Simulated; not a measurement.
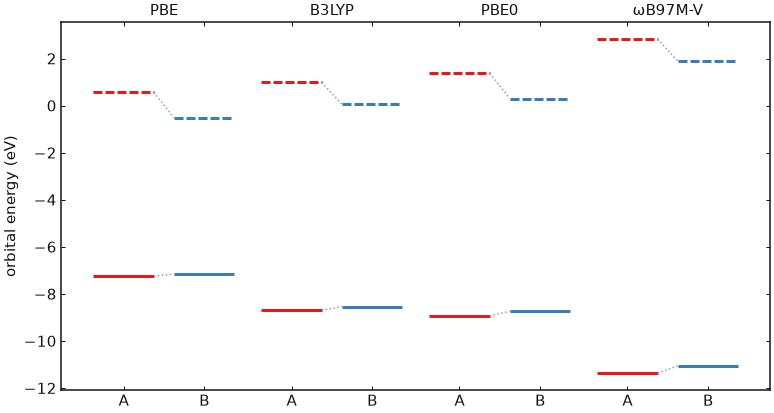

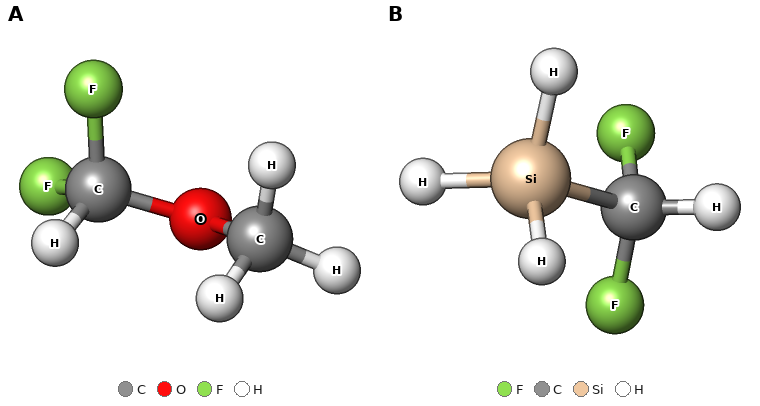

One change: A, C₂H₄F₂O (SMILES COC(F)F), becomes B, CH₄F₂Si (SMILES FC(F)[SiH3]). CH₃O (bound through O) on C is replaced by SiH₃. HOMO (solid) and LUMO (dashed) computed in def2-TZVPP at PBE0-D4/def2-TZVP geometries, both minima by their frequencies, gas phase. Empty levels above zero depend strongly on the basis.

**What does the change do to HOMO and LUMO?**

PBE: the HOMO rises by 0.08 eV, the LUMO falls by 1.08 eV, and the separation goes from 7.81 to 6.65 eV. B3LYP: the HOMO rises by 0.16 eV, the LUMO falls by 0.93 eV, and the separation goes from 9.68 to 8.59 eV. PBE0: the HOMO rises by 0.19 eV, the LUMO falls by 1.07 eV, and the separation goes from 10.30 to 9.04 eV. ωB97M-V: the HOMO rises by 0.31 eV, the LUMO falls by 0.93 eV, and the separation goes from 14.20 to 12.95 eV.

**Do the functionals agree on the effect?**

They agree on the direction for both levels; the HOMO shift lies between 0.08 and 0.31 eV and the LUMO shift between −1.08 and −0.93 eV, while the separations themselves differ by up to 6.4 eV between functionals.

Known limits of this run: one conformer of each flexible molecule.
